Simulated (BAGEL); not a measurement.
# B3LYP/6-31G(d) (density fitting with qzvpp-jkfit, spherical functions) run of [CH3BF3]− (SMILES F[BH2-]C(F)F)

What is the energy change on altering one bond length of [CH3BF3]− at B3LYP/6-31G* (density fitting with qzvpp-jkfit, spherical functions)? 

The calculation is run with BAGEL 1.2.2.

2 further runs of the same task are left out: 1 that didn't finish, 1 set aside as unsound or not needed.

## 1. The molecule

[CH3BF3]− has 8 atoms, charge -1, and is taken as a singlet. SMILES: `F[BH2-]C(F)F`. Geometry: relaxed at GFN2-xTB. This is one conformer, not always the lowest.

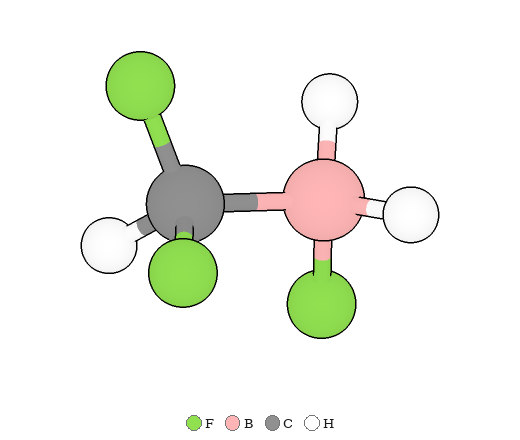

Viewed from a chosen angle; fluorine green, boron pink, carbon grey, hydrogen white.

## 2. The energy at B3LYP/6-31G(d) (density fitting with qzvpp-jkfit, spherical functions)

calc.json

```json
{ "bagel" : [

{
  "title" : "molecule",
  "basis" : "6-31gs.json",
  "df_basis" : "qzvpp-jkfit",
  "angstrom" : true,
  "geometry" : [
    { "atom" : "F", "xyz" : [      -1.633040,       0.706210,      -0.580040 ] },
    { "atom" : "B", "xyz" : [      -0.248210,       0.816850,      -0.195400 ] },
    { "atom" : "C", "xyz" : [       0.241110,      -0.716820,       0.191930 ] },
    { "atom" : "F", "xyz" : [       0.814980,      -1.447410,      -0.839610 ] },
    { "atom" : "F", "xyz" : [       1.210940,      -0.771220,       1.183550 ] },
    { "atom" : "H", "xyz" : [      -0.181630,       1.499560,       0.800740 ] },
    { "atom" : "H", "xyz" : [       0.382650,       1.258210,      -1.122300 ] },
    { "atom" : "H", "xyz" : [      -0.586800,      -1.345380,       0.561130 ] }
  ]
},

{
  "title" : "ks",
  "xc_func" : "b3lyp",
  "charge" : -1
},

{
  "title" : "print",
  "file" : "orbitals.molden",
  "orbitals" : true
}

]}
```

The basis set 6-31G* is read from a file made from the Basis Set Exchange's data (not shown).

The run is started by

```bash
BAGEL_NUM_THREADS=1 BAGEL calc.json > calc.out
```

Standard output:

```text
* using 1 threads per process

  ===============================================================
  ===============================================================

  *** Geometry ***

  { "atom" : "F", "xyz" : [     -3.085998,      1.334543,     -1.096117 ] },
  { "atom" : "B", "xyz" : [     -0.469049,      1.543623,     -0.369252 ] },
  { "atom" : "C", "xyz" : [      0.455632,     -1.354593,      0.362695 ] },
  { "atom" : "F", "xyz" : [      1.540089,     -2.735208,     -1.586633 ] },
  { "atom" : "F", "xyz" : [      2.288345,     -1.457395,      2.236585 ] },
  { "atom" : "H", "xyz" : [     -0.343231,      2.833758,      1.513179 ] },
  { "atom" : "H", "xyz" : [      0.723104,      2.377672,     -2.120840 ] },
  { "atom" : "H", "xyz" : [     -1.108891,     -2.542400,      1.060382 ] },

  Number of auxiliary basis functions:      435

  Since a DF basis is specified, we compute 2- and 3-index integrals:
    o Being stored without compression. Storage requirement is 0.020 GB

  Number of basis functions:       76
  Number of electrons      :       41

    * METHOD: MOLECULE                             0.19

  *** Kohn-Sham DFT ***

    * Removing 14795 points whose weight is below 1.00e-10
    * Grid points: 104453

  === Nuclear Repulsion ===
   171.0395920757

       - DIIS with orbital gradients will be used.

  === KS iteration (b3lyp / 6-31gs.json) ===
      0       -331.70277485          0.14220717           0.30
      1       -271.56936801          0.18480375           0.29
      2       -240.81471276          0.22383313           0.29
      3       -350.92371713          0.11953975           0.28
      4       -341.64495295          0.16032578           0.28
      5       -351.98447078          0.12546771           0.29
      6       -351.32939791          0.13086408           0.28
      7       -300.52029553          0.20438866           0.28
      8       -363.80873184          0.03603996           0.28
      9       -363.61235485          0.04274048           0.28
     10       -364.33880106          0.00434115           0.27
     11       -364.34510403          0.00191473           0.28
     12       -364.34646019          0.00063418           0.28
     13       -364.34660863          0.00007567           0.28
     14       -364.34661107          0.00001416           0.28
     15       -364.34661113          0.00000791           0.28
     16       -364.34661115          0.00000216           0.28
     17       -364.34661116          0.00000072           0.28
     18       -364.34661116          0.00000027           0.28
     19       -364.34661116          0.00000007           0.28
     20       -364.34661116          0.00000002           0.28
     21       -364.34661116          0.00000001           0.28
    * SCF iteration converged.

    * Permanent dipole moment:
           (   -0.274975,     1.263237,    -0.291325) a.u.

    * METHOD: KS                                   6.70

    * METHOD: PRINT                                0.02

  ===============================================================
```

Wall time 7.2 s (1 thread of Arm Neoverse V1, shared host); peak memory 0.39 GiB.

## 3. The distorted shape

input.json

```json
{ "bagel" : [

{
  "title" : "molecule",
  "basis" : "6-31gs.json",
  "df_basis" : "qzvpp-jkfit",
  "angstrom" : true,
  "geometry" : [
    { "atom" : "F", "xyz" : [      -2.137714,       0.353132,       0.161460 ] },
    { "atom" : "B", "xyz" : [      -0.752884,       0.463772,       0.546100 ] },
    { "atom" : "C", "xyz" : [      -0.263564,      -1.069898,       0.933430 ] },
    { "atom" : "F", "xyz" : [       0.310306,      -1.800488,      -0.098110 ] },
    { "atom" : "F", "xyz" : [       0.706266,      -1.124298,       1.925050 ] },
    { "atom" : "H", "xyz" : [      -0.686304,       1.146482,       1.542240 ] },
    { "atom" : "H", "xyz" : [       0.382650,       1.258210,      -1.122300 ] },
    { "atom" : "H", "xyz" : [      -1.091474,      -1.698458,       1.302630 ] }
  ]
},

{ "title" : "ks", "xc_func" : "b3lyp", "charge" : -1 },

{ "title" : "print", "file" : "orbitals.molden", "orbitals" : true }

]}
```

The basis set 6-31G* is read from a file made from the Basis Set Exchange's data (not shown).

The run is started by

```bash
BAGEL_NUM_THREADS=1 BAGEL input.json > input.out
```

Standard output:

```text
* using 1 threads per process

  ===============================================================
  ===============================================================

  *** Geometry ***

  { "atom" : "F", "xyz" : [     -4.039694,      0.667323,      0.305115 ] },
  { "atom" : "B", "xyz" : [     -1.422745,      0.876402,      1.031979 ] },
  { "atom" : "C", "xyz" : [     -0.498064,     -2.021814,      1.763927 ] },
  { "atom" : "F", "xyz" : [      0.586393,     -3.402429,     -0.185401 ] },
  { "atom" : "F", "xyz" : [      1.334649,     -2.124615,      3.637817 ] },
  { "atom" : "H", "xyz" : [     -1.296927,      2.166537,      2.914411 ] },
  { "atom" : "H", "xyz" : [      0.723104,      2.377672,     -2.120840 ] },
  { "atom" : "H", "xyz" : [     -2.062587,     -3.209620,      2.461614 ] },

  Number of auxiliary basis functions:      435

  Since a DF basis is specified, we compute 2- and 3-index integrals:
    o Being stored without compression. Storage requirement is 0.020 GB

  Number of basis functions:       76
  Number of electrons      :       41

    * METHOD: MOLECULE                             0.18

  *** Kohn-Sham DFT ***

    * Removing 13945 points whose weight is below 1.00e-10
    * Grid points: 105303

  === Nuclear Repulsion ===
   168.4917247754

       - DIIS with orbital gradients will be used.

  === KS iteration (b3lyp / 6-31gs.json) ===
      0       -332.02982156          0.14141302           0.29
      1       -272.89279726          0.18105785           0.28
      2       -242.64326739          0.22118187           0.28
      3       -351.19197513          0.11820175           0.28
      4       -335.60659052          0.18068062           0.28
      5       -350.55364188          0.12758426           0.28
      6       -348.33214615          0.15170953           0.28
      7       -307.23493208          0.20797030           0.28
      8       -363.49263525          0.04088001           0.28
      9       -362.89263014          0.05240598           0.28
     10       -364.24720395          0.00598552           0.28
     11       -364.25693629          0.00472018           0.28
     12       -364.26597877          0.00080888           0.28
     13       -364.26627170          0.00017961           0.28
     14       -364.26628661          0.00004923           0.28
     15       -364.26628719          0.00003889           0.28
     16       -364.26628790          0.00000203           0.28
     17       -364.26628790          0.00000132           0.27
     18       -364.26628790          0.00000046           0.28
     19       -364.26628790          0.00000005           0.28
     20       -364.26628790          0.00000003           0.28
     21       -364.26628790          0.00000001           0.28
     22       -364.26628790          0.00000001           0.28
    * SCF iteration converged.

    * Permanent dipole moment:
           (    0.386356,     1.812391,    -1.256646) a.u.

    * METHOD: KS                                   6.98

    * METHOD: PRINT                                0.02

  ===============================================================
```

Wall time 7.5 s (1 thread of Arm Neoverse V1, shared host); peak memory 0.39 GiB.

## 4. Results

Level: B3LYP/6-31G* (density fitting with qzvpp-jkfit, spherical functions).

```
                                                              quantity          value
                                             first shape: total energy  -364.34661 Eh
                                              first shape: HOMO energy       -1.25 eV
                                              first shape: LUMO energy        8.44 eV
    first shape: HOMO–LUMO gap (to an unbound level, set by the basis)        9.68 eV
                                         distorted shape: total energy  -364.26629 Eh
                                          distorted shape: HOMO energy       -0.25 eV
                                          distorted shape: LUMO energy        5.61 eV
distorted shape: HOMO–LUMO gap (to an unbound level, set by the basis)        5.86 eV
     energy change with the B2–H7 bond stretched from 1.205 to 2.169 Å       2.186 eV
```

What this shows: With the B2–H7 bond stretched from 1.205 to 2.169 Å the energy rises by 2.19 eV (50 kcal/mol). The first shape isn't relaxed at this level, so the change isn't measured from a minimum.
